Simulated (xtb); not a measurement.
## Run report: CH$_{5}$F$_{2}$NSi, energy and gradient calculation

System: CH$_{5}$F$_{2}$NSi.
Method: GFN-FF, ALPB solvent ether (xtb 6.7.1).

The geometry was optimised with GFN2-xTB.

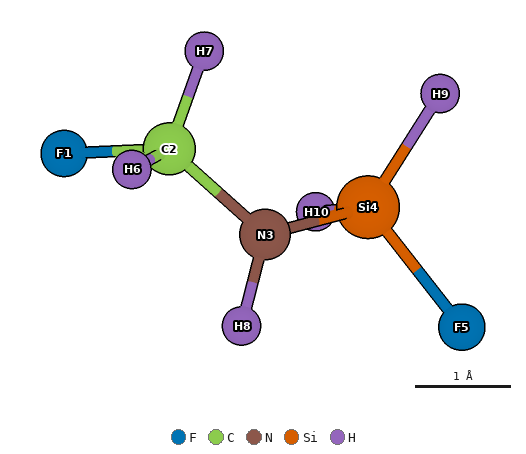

Fig. 1: The input geometry (ball-and-stick view, seen at a tilt; atoms are numbered from 1 in the order of the input).

Input (geo.gen):
```
10 C
 F C N Si H
   1  1     -0.09641900     -1.38226200      1.66855200
   2  2      0.65834400     -1.10871700      0.52700800
   3  3     -0.08011200     -0.42429100     -0.45243700
   4  4     -0.43068500      1.26301400     -0.36953300
   5  1     -1.16800000      1.52142200     -1.77218400
   6  5      1.01040000     -2.08472900      0.17340400
   7  5      1.49540900     -0.49432700      0.87090100
   8  5     -0.76984800     -1.00900000     -0.90286000
   9  5      0.83944000      1.96892300     -0.38729000
  10  5     -1.37543000      1.69876800      0.64753800
```

File xtb.inp:
```
$gbsa
   gbsagrid=extreme
$end
```

Machine: 1 thread of Intel Xeon (Emerald Rapids), 192 GiB of memory available, shared host.

Launch command:
```bash
xtb geo.gen --gff --grad --alpb ether reference -I xtb.inp --dipole --pop --chrg 0 > out.txt
```

Log:
```
* xtb version 6.7.1
   ID    Z sym.   atoms
    1    9 F      1, 5
    2    6 C      2
    3    7 N      3
    4   14 Si     4
    5    1 H      6-10

           -------------------------------------------------
          |                Calculation Setup                |
           -------------------------------------------------

          program call               : xtb geo.gen --gff --grad --alpb ether reference -I xtb.inp --dipole --pop --chrg 0
          coordinate file            : geo.gen
          omp threads                :                     1

          ==================== Thresholds ====================
          CN  :   150.00000
          rep :   500.00000
          disp:  2500.00000
          HB1 :   250.00000
          HB2 :   450.00000

          Pauling EN used:
          Z : 1  EN :  2.20
          Z : 6  EN :  2.55
          Z : 7  EN :  3.04
          Z : 9  EN :  3.98
          Z :14  EN :  1.90
          electric field strengths (au): 0.000

           -------------------------------------------------
          |           Force Field Initialization            |
           -------------------------------------------------

          distances ...
          ----------------------------------------
          generating topology and atomic info file ...
          pair mat ...
          computing topology distances matrix with Floyd-Warshall algo ...
          making topology EEQ charges ...
          #fragments for EEQ constrain: 1
          ----------------------------------------
          generating topology and atomic info file ...
          pair mat ...
          computing topology distances matrix with Floyd-Warshall algo ...
          making topology EEQ charges ...
          #fragments for EEQ constrain: 1
          rings ...
          # BATM   42
          # H in HB   5

  atom   neighbors  erfCN metchar sp-hybrid imet pi  qest     coordinates
    1  F       1    0.98   0.00         0    0    0  -0.268   -0.182206   -2.612097    3.153106
    2  C       4    3.52   0.00         3    0    0   0.105    1.244090   -2.095171    0.995901
    3  N       3    2.79   0.00         3    0    0  -0.229   -0.151390   -0.801794   -0.854982
    4  Si      4    3.50   0.04         3    0    0   0.327   -0.813877    2.386751   -0.698316
    5  F       1    0.98   0.00         0    0    0  -0.304   -2.207200    2.875071   -3.348942
    6  H       1    0.97   0.00         0    0    0   0.078    1.909379   -3.939567    0.327686
    7  H       1    0.97   0.00         0    0    0   0.078    2.825913   -0.934143    1.645764
    8  H       1    0.98   0.00         0    0    0   0.153   -1.454802   -1.906734   -1.706158
    9  H       1    0.96   0.01         0    0    0   0.030    1.586312    3.720725   -0.731872
   10  H       1    0.96   0.01         0    0    0   0.030   -2.599186    3.210206    1.223669

          #atoms :   10
          #bonds :   9
          #angl  :   15
          #tors  :   13
          #nmol  :   1
          #optfrag :   1
           -------------------------------------------------
          |                   G F N - F F                   |
          |          A general generic force-field          |
          |                  Version 1.0.3                  |
           -------------------------------------------------
      * Solvation model:               ALPB
        Solvent                        ether
        Parameter file                 internal GFN-FF/ALPB
        Dielectric constant                4.3300E+00
        Reference state                gsolv=reference [X=1]
        Free energy shift                  5.6050E-03 Eh       3.5172E+00 kcal/mol
        Temperature                        2.9815E+02 K
        Density                            7.1300E-01 kg/L
        Solvent mass                       7.4120E+01 g/mol
        Interaction kernel             P16
        Born radius scaling (c1)           1.8092E+00
        Born radii integrator          GBOBC
        Born offset                        0.0000E+00 a0       0.0000E+00 AA
        H-bond correction              true
        Ion screening                  false
        Surface tension                    1.0000E-05 Eh       1.5569E+01 dyn/cm
        Grid points                              5810 per atom
          Number of HB bonds (bound hydrogen)     78
          Number of HB bonds (unbound hydrogen)   12
          Number of XB bonds                      0

 E+G (total)                   0 d,  0 h,  0 min,  0.001 sec
 distance/D3 list               ...        0 min,  0.000 sec (  0.089%)
 non bonded repulsion           ...        0 min,  0.000 sec (  0.963%)
 dCN                            ...        0 min,  0.000 sec (  0.436%)
 EEQ energy and q               ...        0 min,  0.000 sec (  1.074%)
 D3                             ...        0 min,  0.000 sec (  1.330%)
 EEQ gradient                   ...        0 min,  0.000 sec (  1.531%)
 bonds                          ...        0 min,  0.000 sec (  0.868%)
 bend and torsion               ...        0 min,  0.000 sec (  1.061%)
 bonded ATM                     ...        0 min,  0.000 sec (  0.628%)
 HB/XB (incl list setup)        ...        0 min,  0.000 sec (  2.071%)
 GBSA                           ...        0 min,  0.001 sec ( 90.517%)

         :::::::::::::::::::::::::::::::::::::::::::::::::::::
         ::                     SUMMARY                     ::
         :::::::::::::::::::::::::::::::::::::::::::::::::::::
         :: total energy              -1.185524943008 Eh    ::
         :: total w/o Gsolv           -1.176315041283 Eh    ::
         :: total w/o Gsasa/hb        -1.180811025532 Eh    ::
         :: gradient norm              0.074130860880 Eh/a0 ::
         ::.................................................::
         :: bond energy               -1.190136652736 Eh    ::
         :: angle energy               0.022555803264 Eh    ::
         :: torsion energy             0.003967889735 Eh    ::
         :: repulsion energy           0.059969778036 Eh    ::
         :: electrostat energy        -0.069191679735 Eh    ::
         :: dispersion energy         -0.003742643095 Eh    ::
         :: HB energy                 -0.000001656869 Eh    ::
         :: XB energy                  0.000000000000 Eh    ::
         :: bonded atm energy          0.000264120117 Eh    ::
         :: external energy            0.000000000000 Eh    ::
         :: -> Gsolv                  -0.009209901725 Eh    ::
         ::    -> Gborn               -0.004495984248 Eh    ::
         ::    -> Gsasa               -0.008552513257 Eh    ::
         ::    -> Ghb                 -0.001766379458 Eh    ::
         ::    -> Gshift               0.005604975238 Eh    ::
         :: add. restraining           0.000000000000 Eh    ::
         :: total charge               0.000000000000 e     ::
         :::::::::::::::::::::::::::::::::::::::::::::::::::::

           -------------------------------------------------
          |                Property Printout                |
           -------------------------------------------------

molecular dipole:
                 x           y           z       tot (Debye)
 q only:        0.768       0.071       0.179       2.013

           -------------------------------------------------
          | TOTAL ENERGY               -1.185524943008 Eh   |
          | GRADIENT NORM               0.074130860880 Eh/α |
           -------------------------------------------------
########################################################################
[WARNING] Runtime exception occurred
-1- gfnff_setup: Could not read topology file.
########################################################################

------------------------------------------------------------------------
------------------------------------------------------------------------
 total:
 *  cpu-time:     0 d,  0 h,  0 min,  0.003 sec
 * ratio c/w:     0.999 speedup
 SCF:
 *  cpu-time:     0 d,  0 h,  0 min,  0.002 sec
 * ratio c/w:     1.000 speedup
```

Standard error:
```
normal termination of xtb
```

Summary:

```csv
quantity,value
outcome,converged
total energy,−1.185525 hartree
dispersion energy,−0.003743 hartree
solvation energy,−0.009210 hartree
largest force,2.919 eV/Å
dipole moment,2.01 D
peak memory,0.07 GiB
```

Remarks:

Settings chosen away from the usual ones: method = gfn-ff; task = gradient; x = {"surface_grid": "extreme"}; geo = {"prev": 1}; partner = base; sm = ALPB; solvent = ether.
